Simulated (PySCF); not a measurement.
# CCSDT/STO-6G run of GeHBr (SMILES [GeH][Br])

What is the energy change on altering one bond length of GeHBr at CCSDT/STO-6G? Input form: a Python script.

The calculation is run with PySCF 2.14.0.

12 further runs of the same task are left out: 3 that didn't finish, 9 set aside as unsound or not needed.

## (1) The molecule

The species is GeHBr (3 atoms), meant as a singlet with charge 0. As SMILES, `[GeH][Br]`. Geometry: relaxed at PBE0-D4/def2-TZVP.

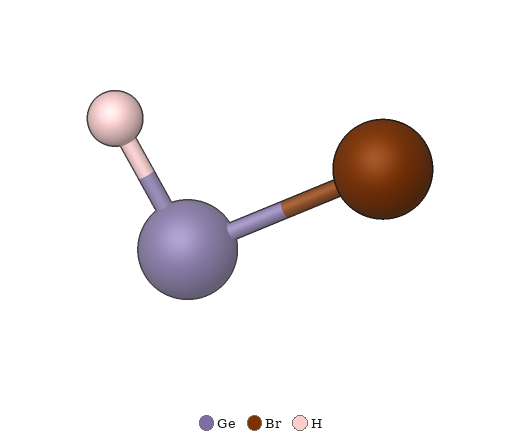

Viewed from a chosen angle; germanium purple, bromine brown, hydrogen pink.

## (2) The energy at CCSDT/STO-6G

calc.py reads:

```python
# [GeH][Br]
from pyscf import gto, scf, cc

molecule = gto.M(
    atom='''
Ge     0.359400    -0.859900     0.094000
Br     0.673600     1.417200     0.525900
H     -1.044000    -0.622200    -0.633200
''',
    max_memory=1860,
    spin=0,
    basis='sto-6g',
    verbose=3,
)

mf = scf.RHF(molecule)
mf.conv_tol = 1e-10
mf.kernel()
if not mf.converged:
    mf = mf.newton().run(mf.mo_coeff, mf.mo_occ)

mycc = cc.CCSDT(mf, frozen=18)
mycc.kernel()
energy = mycc.e_tot
print(f'total energy: {energy:.8f} hartree')
```

The run is started by

```console
$ OMP_NUM_THREADS=1 python calc.py
```

Output:

```text
converged SCF energy = -4624.48119047707
_make_eris_incore_RCCSDT
RCCSDT converged
E(RCCSDT) = -4624.534489574417   E_corr = -0.05329909734174505
E_corr(same-spin) = -0.00369287290326952
E_corr(oppo-spin) = -0.0496062244384755
total energy: -4624.53448957 hartree
```

Run time: 4.5 s. Hardware: 1 thread of Arm Neoverse V1, shared host; peak memory 0.11 GiB.

## (3) The distorted shape, same level

run.py reads:

```python
from pyscf import gto, cc

mol = gto.Mole()
mol.atom = 'Ge 0.202306 -1.998404 -0.121941; Br 0.673600 1.417200 0.525900; H -1.201094 -1.760704 -0.849141'
mol.basis = 'sto-6g'
mol.max_memory = 1860
mol.verbose = 3
mol.spin = 0
mol.build()

calc0 = mol.RHF()
calc0.conv_tol = 1e-10
calc0.kernel()
if not calc0.converged:
    calc0 = calc0.newton().run(calc0.mo_coeff, calc0.mo_occ)

mycc = cc.CCSDT(calc0, frozen=18)
mycc.kernel()
e_tot = mycc.e_tot
print('E = %.10f Eh' % e_tot)
```

The run is started by

```console
$ OMP_NUM_THREADS=1 python run.py
```

Output:

```text
converged SCF energy = -4624.31263018054
_make_eris_incore_RCCSDT
RCCSDT converged
E(RCCSDT) = -4624.404109112675   E_corr = -0.09147893213016904
E_corr(same-spin) = -0.00145526956493144
E_corr(oppo-spin) = -0.0900236625652376
E = -4624.4041091127 Eh
```

It took 9.3 s on 1 thread of Arm Neoverse V1, shared host; peak memory 0.12 GiB.

## (4) What came out

Level: CCSDT/STO-6G, 18 core orbitals frozen.

| quantity | value |
| --- | --- |
| first shape: total energy | -4624.53449 Eh |
| first shape: dipole moment (Hartree–Fock density) | 2.22 D |
| first shape: HOMO energy (Hartree–Fock orbitals) | -6.66 eV |
| first shape: LUMO energy (Hartree–Fock orbitals) | 3.82 eV |
| first shape: HOMO–LUMO gap (Hartree–Fock orbitals) | 10.48 eV |
| first shape: correlation energy (18 core orbitals frozen) | -53.3 mEh |
| first shape: T1 diagnostic | 0.010 |
| distorted shape: total energy | -4624.40411 Eh |
| distorted shape: dipole moment (Hartree–Fock density) | 7.99 D |
| distorted shape: HOMO energy (Hartree–Fock orbitals) | -4.74 eV |
| distorted shape: LUMO energy (Hartree–Fock orbitals) | 2.19 eV |
| distorted shape: HOMO–LUMO gap (Hartree–Fock orbitals) | 6.92 eV |
| distorted shape: correlation energy (18 core orbitals frozen) | -91.5 mEh |
| distorted shape: T1 diagnostic | 0.043 |
| energy change with the Ge1–Br2 bond stretched from 2.339 to 3.508 Å | 3.548 eV |

With the Ge1–Br2 bond stretched from 2.339 to 3.508 Å the energy rises by 3.55 eV (342 kJ/mol). The first shape isn't relaxed at this level, so the change isn't measured from a minimum. The minimal basis adds a large error of its own. The T1 diagnostic (distorted shape) of 0.043 is above the customary mark for such species, so a single reference may not serve. Mulliken charges (distorted shape) of the mean-field density run from -0.50 on Br2 to +0.64 on Ge1; they depend strongly on the basis.
